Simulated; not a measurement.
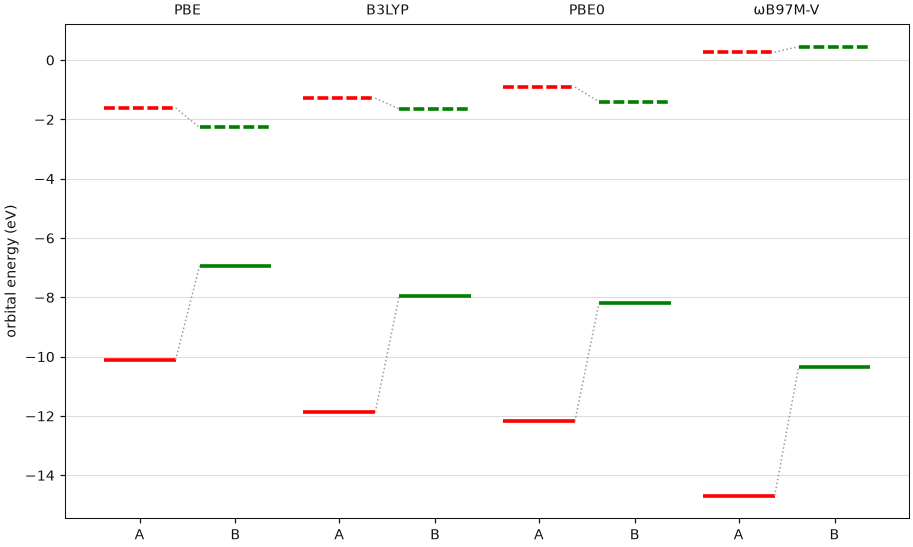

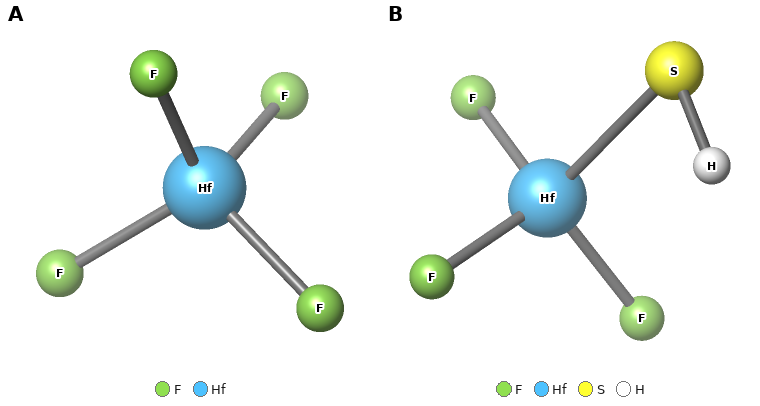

One change: A, HfF₄ (SMILES [F][Hf]([F])([F])[F]), becomes B, HfHSF₃ (SMILES [F][Hf]([F])([F])[SH]). F on Hf is replaced by SH. HOMO (solid) and LUMO (dashed) computed in def2-TZVPP at PBE0-D4/def2-TZVP geometries, both minima by their frequencies, gas phase. Empty levels above zero depend strongly on the basis.

> What does the change do to HOMO and LUMO?

PBE: the HOMO rises by 3.17 eV, the LUMO falls by 0.66 eV, and the separation goes from 8.50 to 4.67 eV. B3LYP: the HOMO rises by 3.93 eV, the LUMO falls by 0.37 eV, and the separation goes from 10.59 to 6.29 eV. PBE0: the HOMO rises by 3.98 eV, the LUMO falls by 0.50 eV, and the separation goes from 11.27 to 6.80 eV. ωB97M-V: the HOMO rises by 4.34 eV, the LUMO rises by 0.18 eV, and the separation goes from 14.96 to 10.81 eV.

> Do the functionals agree on the effect?

Not on every direction; the HOMO shift lies between 3.17 and 4.34 eV and the LUMO shift between −0.66 and 0.18 eV, while the separations themselves differ by up to 6.5 eV between functionals.

Caveats: core potentials past krypton; spin-orbit coupling is left out, and with Hf it can shift these values.
